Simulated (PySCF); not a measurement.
**NMR shielding calculation of C$_{3}$H$_{11}$NOSi$_{2}$**

C$_{3}$H$_{11}$NOSi$_{2}$, computed with GIAO PBE0/pcSseg-1 NMR shielding, non-relativistic, IEF-PCM acetonitrile (PySCF 2.14.0).

The geometry comes from this level: GFN2-xTB, coordinate held. Figures and captions count atoms from 1; the log counts them from 0 in places.

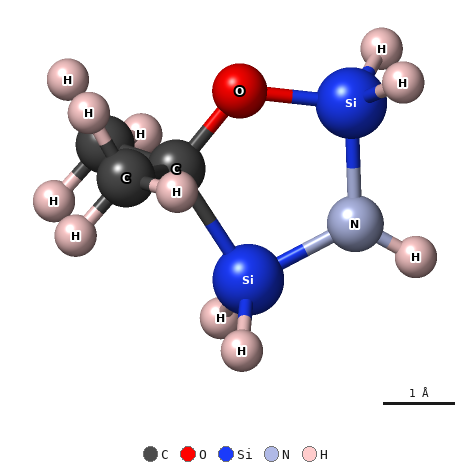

**Figure 1.** The structure (ball-and-stick view, seen at a tilt).

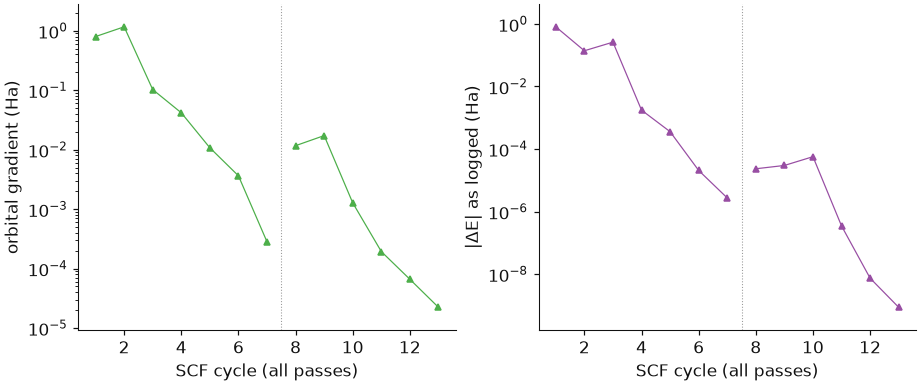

**Figure 2.** Convergence of the self-consistent field: orbital gradient and size of the energy change against the SCF cycle. The dotted line marks the change from a coarse to the final integration grid. The first 7 cycles use a coarse grid, the final grid takes over at cycle 8, and the field converges after 13 cycles in all.

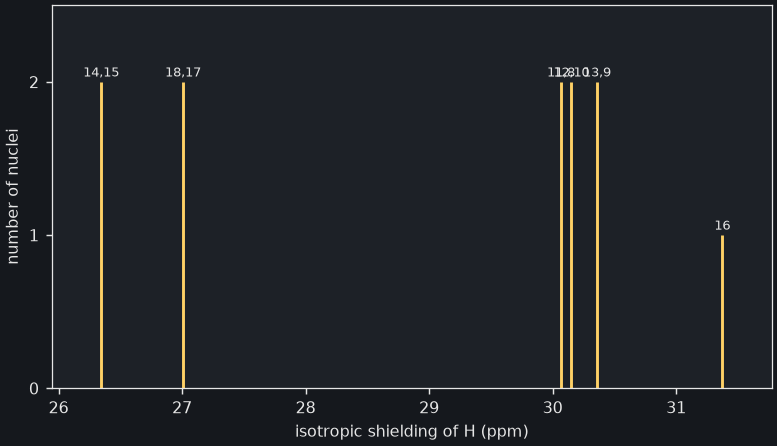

**Figure 3.** Isotropic shieldings of the hydrogen nuclei in this fixed geometry, labelled by atom number; shielding grows to the right, so chemical shift grows to the left. The least shielded is H14 (26.3 ppm), the most shielded H16 (31.4 ppm).

The input that produced these results follows, with the program's output.

**Input file**
```
{"job": {"kind": "nmr", "xc": "PBE0", "basis": "pcSseg-1", "solvent": "acetonitrile", "every": 1, "pop": false}, "charge": 0, "multiplicity": 1}
C     -1.379222    -1.216799    -0.527177
C     -0.569735    -0.061487     0.054822
C     -1.457768     0.798222     0.949847
O     -0.156878     0.761831    -1.043246
Si     1.397010     1.046270    -1.354002
N      2.123494     0.122711    -0.061869
Si     1.011978    -0.675429     0.972543
H     -0.759999    -1.798506    -1.205898
H     -1.733009    -1.865215     0.270750
H     -2.235784    -0.838443    -1.083943
H     -0.893913     1.650189     1.322728
H     -2.313852     1.171675     0.388554
H     -1.815697     0.215940     1.795587
H      1.705970     2.465199    -1.195006
H      1.765029     0.488769    -2.652626
H      3.117119     0.068983     0.060281
H      1.124565    -2.135394     0.917371
H      1.057112    -0.176946     2.349956
```

The first line tells a small driver script what to run in PySCF; the rest is the geometry in Å.

Launched with:
```bash
OMP_NUM_THREADS=1 python <driver script> task.json out
```

**Output**
```
coarse grid: 15480 points
cycle   1  E = -829.2236612958  dE =  8.101e-01  |g| = 7.989e-01  |ddm| = 3.791e+00
cycle   2  E = -829.0847974296  dE =  1.389e-01  |g| = 1.165e+00  |ddm| = 1.744e+00
cycle   3  E = -829.3463678999  dE = -2.616e-01  |g| = 1.025e-01  |ddm| = 1.181e+00
cycle   4  E = -829.3481216927  dE = -1.754e-03  |g| = 4.172e-02  |ddm| = 9.968e-02
cycle   5  E = -829.3484796492  dE = -3.580e-04  |g| = 1.076e-02  |ddm| = 3.831e-02
cycle   6  E = -829.3485002549  dE = -2.061e-05  |g| = 3.635e-03  |ddm| = 1.105e-02
cycle   7  E = -829.3485029750  dE = -2.720e-06  |g| = 2.818e-04  |ddm| = 3.095e-03
final grid: 138768 points
cycle   8  E = -829.3977594071  dE = -2.331e-05  |g| = 1.168e-02  |ddm| = 2.596e-02
cycle   9  E = -829.3977296546  dE =  2.975e-05  |g| = 1.725e-02  |ddm| = 2.066e-02
cycle  10  E = -829.3977864128  dE = -5.676e-05  |g| = 1.274e-03  |ddm| = 1.246e-02
cycle  11  E = -829.3977867582  dE = -3.454e-07  |g| = 1.934e-04  |ddm| = 1.197e-03
cycle  12  E = -829.3977867656  dE = -7.371e-09  |g| = 6.610e-05  |ddm| = 2.370e-04
cycle  13  E = -829.3977867664  dE = -8.615e-10  |g| = 2.231e-05  |ddm| = 6.976e-05
converged SCF energy = -829.3977867664

GIAO shielding tensors (ppm)
atom      isotropic    diamagn.    paramagn.     s11        s22        s33       span
  0 C      154.907     247.798     -92.891    138.891    143.292    182.539     43.648
  1 C      114.743     246.672    -131.930     81.567     90.826    171.835     90.268
  2 C      154.887     247.771     -92.885    138.931    143.167    182.562     43.631
  3 O      270.105     400.344    -130.239    244.194    248.129    317.992     73.798
  4 Si     363.585     881.417    -517.832    328.734    349.747    412.273     83.539
  5 N      253.249     325.926     -72.677    213.551    239.567    306.630     93.078
  6 Si     372.834     881.817    -508.983    338.435    378.161    401.906     63.472
  7 H       30.069      31.057      -0.988     25.768     28.576     35.862     10.095
  8 H       30.361      30.514      -0.154     26.725     27.516     36.841     10.117
  9 H       30.156      30.472      -0.316     26.953     28.108     35.407      8.454
 10 H       30.067      31.045      -0.978     25.770     28.566     35.867     10.097
 11 H       30.149      30.463      -0.314     26.949     28.103     35.394      8.445
 12 H       30.358      30.505      -0.147     26.723     27.512     36.839     10.116
 13 H       26.339      29.714      -3.374     22.832     23.438     32.748      9.915
 14 H       26.351      29.733      -3.382     22.826     23.467     32.761      9.935
 15 H       31.374      30.332       1.042     22.517     26.195     45.410     22.894
 16 H       27.010      30.674      -3.664     23.990     24.669     32.371      8.381
 17 H       27.006      30.673      -3.667     23.987     24.655     32.376      8.390
```

**Results in brief**

```json
{"quantity": "outcome", "value": "converged"}
{"quantity": "total energy", "value": "−829.397787 hartree"}
{"quantity": "HOMO", "value": "−7.24 eV"}
{"quantity": "LUMO", "value": "0.61 eV"}
{"quantity": "dipole moment", "value": "1.76 D"}
{"quantity": "isotropic shielding, C", "value": "114.7 to 154.9 ppm"}
{"quantity": "isotropic shielding, O", "value": "270.1 ppm"}
{"quantity": "isotropic shielding, Si", "value": "363.6 to 372.8 ppm"}
{"quantity": "isotropic shielding, N", "value": "253.2 ppm"}
{"quantity": "isotropic shielding, H", "value": "26.3 to 31.4 ppm"}
{"quantity": "hardware", "value": "1 CPU thread, shared host"}
{"quantity": "wall time", "value": "26 s"}
{"quantity": "peak memory", "value": "0.92 GiB"}
```

Hardware used: one thread of Arm Neoverse V2. The machine was shared with other jobs.
